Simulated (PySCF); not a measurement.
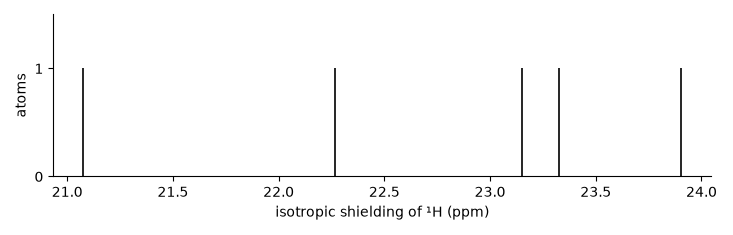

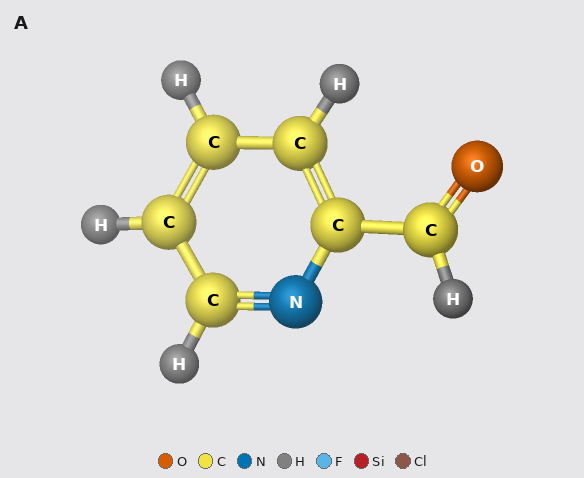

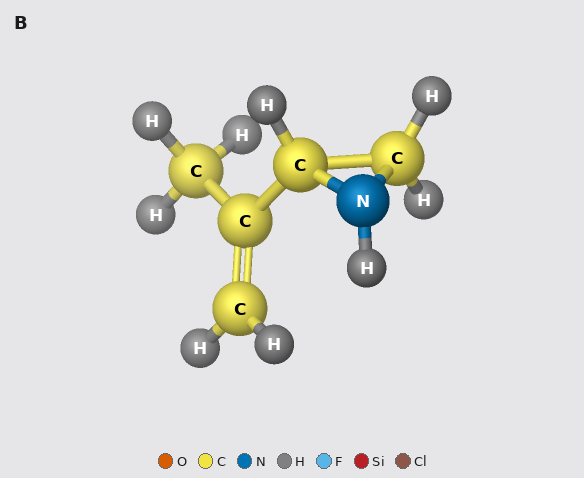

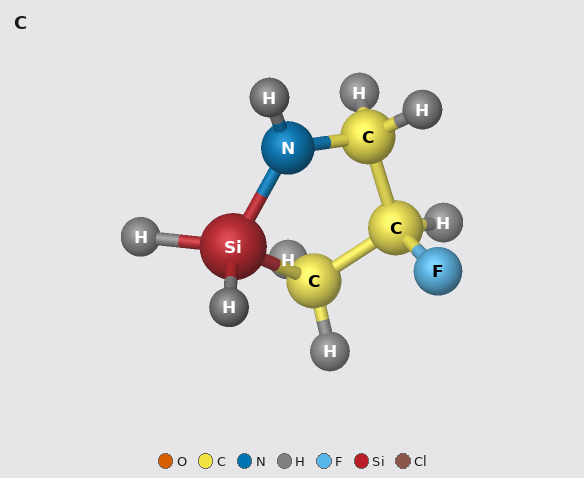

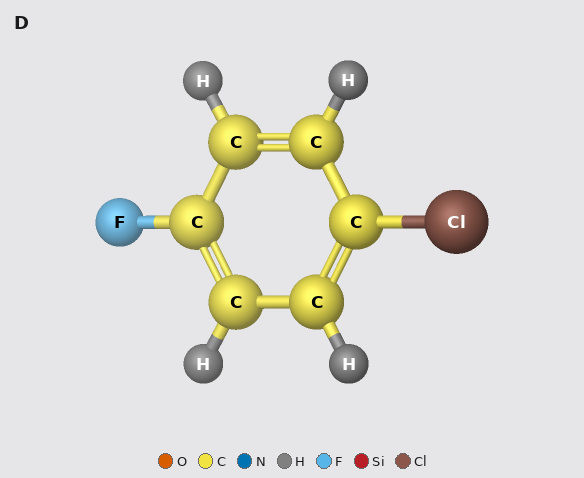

The sticks are computed shieldings of one of the molecules, for one fixed geometry (PBE0-D3(BJ)/def2-SVP) with near-equal lines merged to their mean. Low shielding means a high chemical shift. Method: GIAO OPBE/pcSseg-1 NMR shielding, non-relativistic, gas phase (PySCF 2.14.0).

> Match the spectrum to a structure.

A, `O=Cc1ccccn1`. Its 5 H atoms give lines at 21.08, 22.27, 23.15, 23.33, 23.90 ppm.

Cost: 4 timed runs behind this (OPBE/pcSseg-1 NMR shielding; inputs of 12 to 15 atoms) took 21 to 33 s of wall time each, on one thread (processor not recorded).
